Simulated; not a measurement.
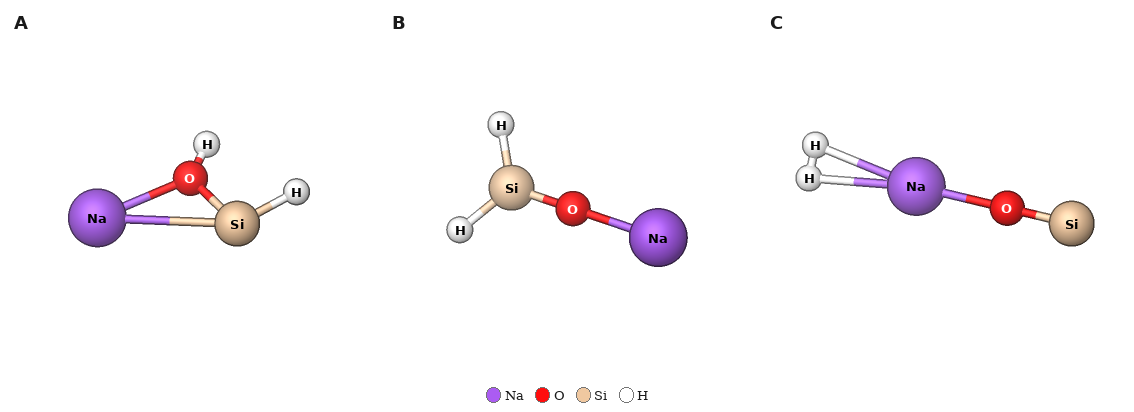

3 stationary structures of one formula. Charge +1, singlet. Geometries: PBE0-D4/def2-TZVP. Electronic energies: RHF-CCSD(T) (frozen core)/def2-TZVPP, without zero-point energy. No frequency run is at hand to confirm each as a minimum.

**Rank them by energy, lowest first.**

B is lowest; C lies 17.8 kJ/mol above it, A lies 63.2 kJ/mol above it (Cs).

Run times: 3 timed runs behind this (CCSD(T)/def2-TZVPP; inputs of 5 atoms) needed 8.5 to 18 s of wall time each, on 2 threads of Arm Neoverse N1. The hosts were shared, so the times are rough. The program was a development build.
